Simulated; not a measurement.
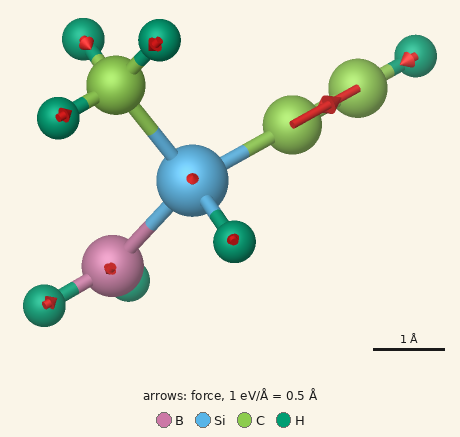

Starting geometry of C3H7BSi with the computed forces as red arrows. A ball-and-stick model, seen from a free direction.

The start comes from PBE-D4/def2-SVP.

Method: RKS PBE0-D4/def2-TZVP.

The input:
```yaml
crystal:
  periodic: [false, false, false]
  atoms:
    - {symbol: B, position_ang: [-1.483121, -0.354327, 1.387173]}
    - {symbol: Si, position_ang: [-0.265737, -0.405568, -0.219154]}
    - {symbol: C, position_ang: [1.507569, -0.843063, 0.306642]}
    - {symbol: C, position_ang: [-0.256734, 1.169119, -1.183899]}
    - {symbol: C, position_ang: [-0.264097, 2.232286, -1.801607]}
    - {symbol: H, position_ang: [-1.554112, -1.339121, 2.101170]}
    - {symbol: H, position_ang: [-2.157610, 0.608635, 1.693669]}
    - {symbol: H, position_ang: [-0.783253, -1.491144, -1.138784]}
    - {symbol: H, position_ang: [2.164064, -0.906913, -0.583982]}
    - {symbol: H, position_ang: [1.520941, -1.819244, 0.831379]}
    - {symbol: H, position_ang: [1.919744, -0.072788, 0.988106]}
    - {symbol: H, position_ang: [-0.270654, 3.167128, -2.346813]}
basis:
  gaussian: {orbitals: def2-TZVP}
hamiltonian: {xc: pbe0, dispersion: d4}
relax: {f_tol: 0.005, max_steps: 150}
```

Launched with:
```bash
dft run in.yaml --threads 4 --pin off --events-out ev --progress --plain --max-ram 10444MiB
```

> Is this structure relaxed? If not, where do the atoms go?

It isn't relaxed: the largest force vector, on C4, is 1.87 eV/Å. The final displacements have little in common with the starting forces (cosine between the two patterns 0.12). The atom that moves furthest after the best rigid fit is H7 (0.37 Å). By element the largest moves are H 0.37 Å, C 0.08 Å, Si 0.04 Å, B 0.03 Å. Some distances before and after: Si2–C3 1.901 → 1.873 Å, C4–C5 1.230 → 1.207 Å, B1–H6 1.218 → 1.198 Å, B1–H7 1.215 → 1.195 Å. Bond angles that change, for instance: B1–Si2–C3 110.4° → 114.1°, B1–Si2–H8 107.2° → 104.5°. Over 15 accepted moves (19 points after the start) the energy falls by 0.069 eV. The largest force component goes from 1.6 to 0.0036 eV/Å. The line search rejected the trial steps at points 6, 7, 12, 18 of the run, counted from 0. The forces were under the threshold at step 11 (counted from 0), but the run went on from there. Cost: 62 s on 4 threads of Arm Neoverse V1 (shared host).
